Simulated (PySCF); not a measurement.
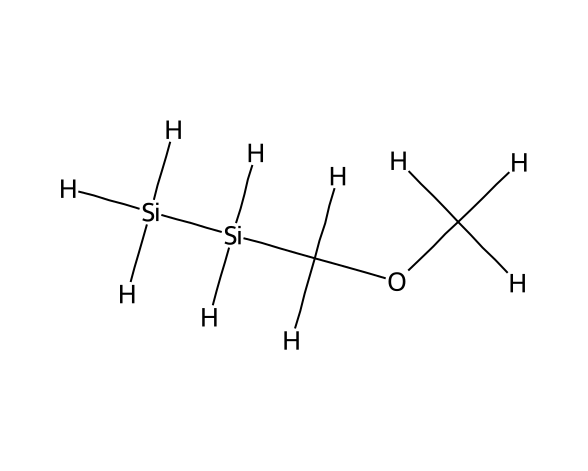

A structural formula.

> Transcribe the drawing into SMILES.

COC[SiH2][SiH3]

> What is the molecular formula?

C2H10OSi2.

> An optimisation with GFN2-xTB gave a structure of which point group?

C1. Other conformers may differ.

The parts below concern this one geometry. Atoms keep their numbers from picture to picture. The computed structure is the end point of a GFN2-xTB optimisation. No frequency run is at hand to confirm it as a minimum.

### Quadrupole coupling

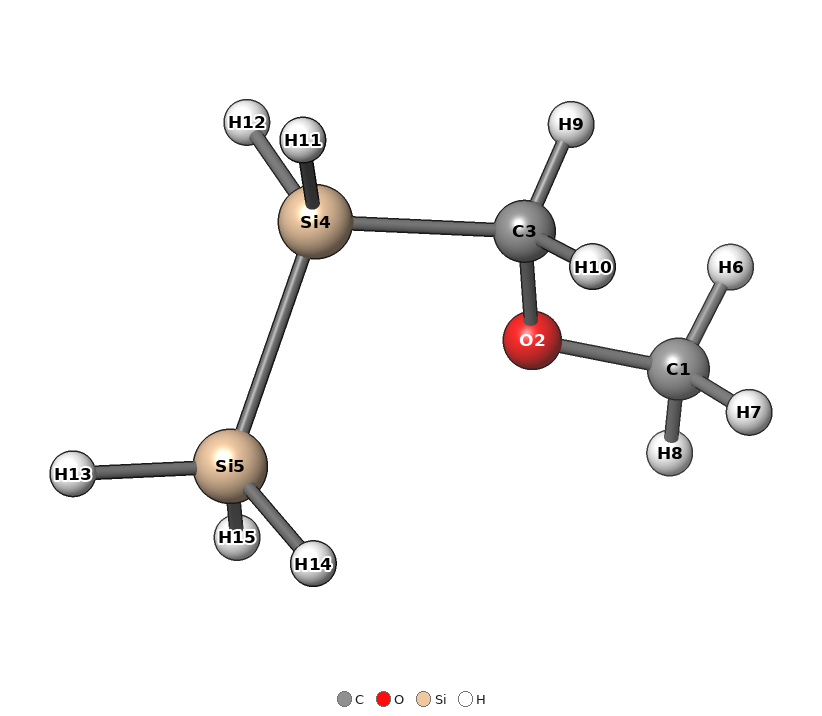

No frequency run is at hand to confirm it as a minimum. Electric field gradients from the ground-state density, B3LYP/pcJ-1 (PySCF 2.14.0), non-relativistic apart from any core potentials.

Give the largest field-gradient component, the quadrupole coupling constant and the asymmetry for 17O at O2 (Q = −25.6 mb).

```json
{"atom": "O2", "V_zz (a.u.)": "1.993", "e²qQ/h (MHz)": "−11.99", "η": "1.00"}
```

### Spin–spin coupling

No frequency run is at hand to confirm it as a minimum. Method: B3LYP/pcJ-1 indirect spin-spin coupling, non-relativistic, gas phase (PySCF 2.14.0). Isotopes: 13C, 1H, 17O, 29Si.

Give the spin–spin coupling constants of these pairs, with the number of bonds between them: Si4/Si5, Si4/H11, Si5/H14, Si4/H9, Si4/H14, Si4/H10, Si5/H12, C1/Si4.

```json
{"pair": "Si4, Si5", "bonds apart": "1", "J (Hz)": "97.1"}
{"pair": "Si4, H11", "bonds apart": "1", "J (Hz)": "−191.7"}
{"pair": "Si5, H14", "bonds apart": "1", "J (Hz)": "−203.0"}
{"pair": "Si4, H9", "bonds apart": "2", "J (Hz)": "1.4"}
{"pair": "Si4, H14", "bonds apart": "2", "J (Hz)": "−8.7"}
{"pair": "Si4, H10", "bonds apart": "2", "J (Hz)": "0.9"}
{"pair": "Si5, H12", "bonds apart": "2", "J (Hz)": "−12.7"}
{"pair": "C1, Si4", "bonds apart": "3", "J (Hz)": "−9.6"}
```

### Dipole moment

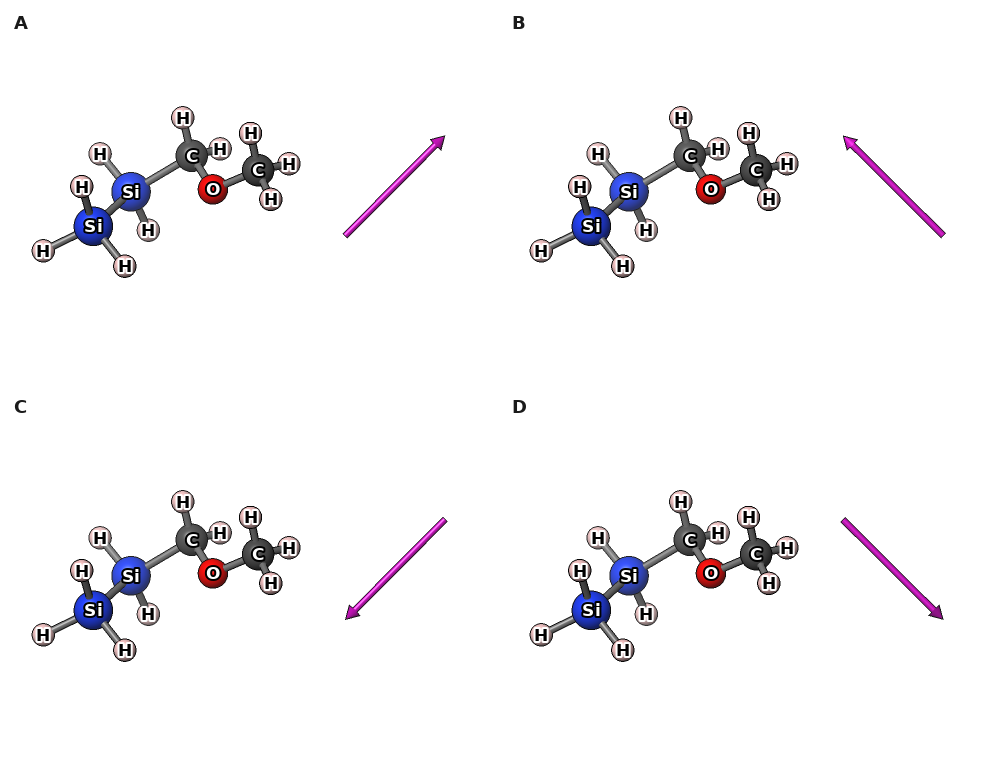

The same molecule four times, each with an arrow. No frequency run is at hand to confirm it as a minimum. Properties computed with B3LYP/pcJ-1, gas phase (PySCF 2.14.0).

> Which arrow points along the dipole moment, from the negative to the positive end?

A. The dipole moment is 1.73 D.

The geometry is semi-empirical. Around Si such bond lengths and angles can be off by a tenth of an ångström or more and by several degrees, and values that hang on the shape move with them.

The B3LYP/pcJ-1 indirect spin-spin coupling run behind this (15 atoms in its input) took 78 s of wall time on one thread (processor not recorded).
